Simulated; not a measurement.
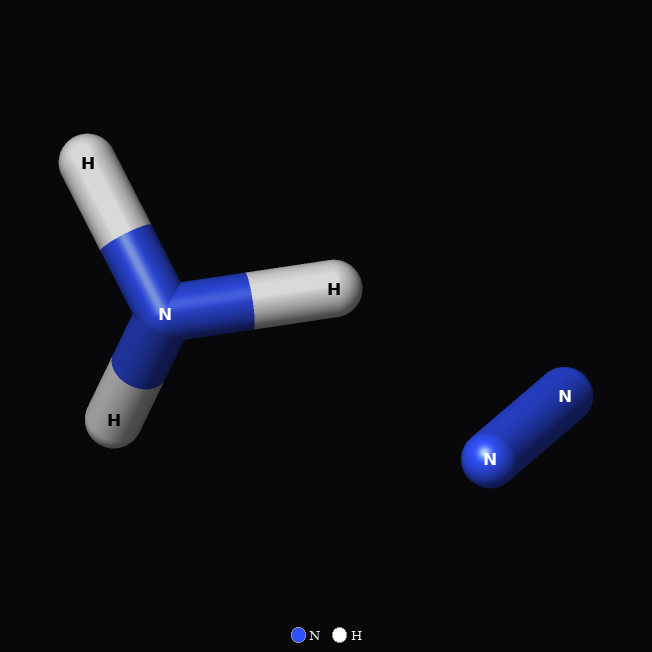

The picture shows a molecular structure as a stick model.

The computed structure is the end point of a PBE0-D4/def2-TZVP optimisation. No frequency run is at hand to confirm it as a minimum.

Question: Which formula does it have?

Answer: N₃H₃, 6 atoms: 3 nitrogen and 3 hydrogen. Judged by distances it falls into 2 fragments: NH3, N2.

Question: Write the SMILES.

Answer: N.N#N

Question: How many bonds of each kind are drawn?

Answer: 3 N–H, 1 N–N.

Run time: the PBE0-D4/def2-TZVP relaxation behind this (6 atoms in its input) took 24 s of wall time on 2 threads of Intel Xeon Platinum 8375C. The host was shared, so the time is rough. The program was a development build.
